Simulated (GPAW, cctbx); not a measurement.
# Structure factors of KMgH₃ by PBE, LDA and SCAN

KMgH₃ (space group Pm3̄m, No. 221), with a = 4.018 Å. The same cell was run with PBE, LDA and SCAN in GPAW, and the bars show how far three structure factors of the conventional cell lie from those by PBE. The cell and the atoms were relaxed with PBE first. Core electrons are frozen as in free atoms, for SCAN as in those by PBE.

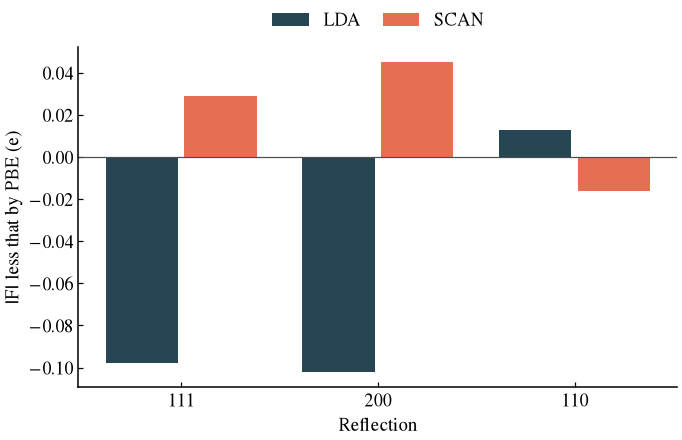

| functional | F(111) (e) | F(200) (e) | F(110) (e) |
| --- | --- | --- | --- |
| PBE | 6.636 | 21.865 | 22.730 |
| LDA | 6.538 | 21.763 | 22.743 |
| SCAN | 6.665 | 21.910 | 22.714 |

The largest difference is −0.102 e, by LDA on 200. For comparison, bonding itself changes |F| of 200 by 0.540 e with PBE, so the choice of functional is a small correction to it. Whether KMgH₃ takes this structure at room conditions isn't tested here.

Values given without a source come from calculations.

What the underlying runs cost (KMgH3), on shared hosts:

| program | run | level | atoms | k-mesh | cutoff | hardware | runs | wall time |
| --- | --- | --- | --- | --- | --- | --- | --- | --- |
| GPAW | SCF and density | PBE | 5 | 6×6×6 | 550 eV | 4 MPI ranks of Intel Xeon Platinum 8375C at 2.90GHz (Ice Lake) | 1 | 7.2 s |
| GPAW | SCF and density | LDA | 5 | 6×6×6 | 550 eV | 4 MPI ranks of Intel Xeon Platinum 8375C at 2.90GHz (Ice Lake) | 1 | 6.7 s |
| cctbx | structure factors | – | – | – | – | 1 thread of Intel Xeon Platinum 8375C at 2.90GHz (Ice Lake) | 2 | 0.22 to 0.24 s each |
| GPAW | SCF and density | SCAN | 5 | 6×6×6 | 550 eV | 4 MPI ranks of Intel Xeon Platinum 8375C at 2.90GHz (Ice Lake) | 1 | 12 s |

Each time is that of one step. Some steps read the files of earlier runs, which need not all be listed here.
